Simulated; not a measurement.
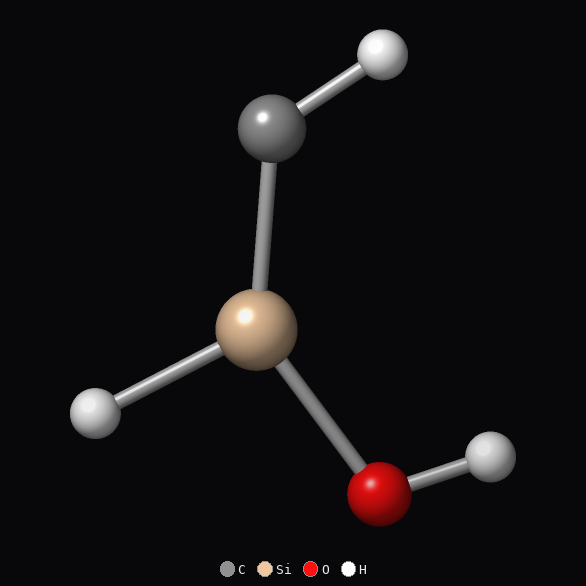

The species has charge −1 and is a spin singlet. The geometry was computed by an optimisation with PBE0-D4/def2-TZVPD. No frequency run is at hand to confirm it as a minimum. Level of theory: RHF-CCSD(T), frozen core/def2-TZVPPD.

**Give the T1 diagnostic at this level.**

0.022.

Cost: the CCSD(T)/def2-TZVPPD run behind this (6 atoms in its input) took 27 s of wall time on 2 threads of Arm Neoverse V2. The host was shared, so the time is rough. The program was a development build.
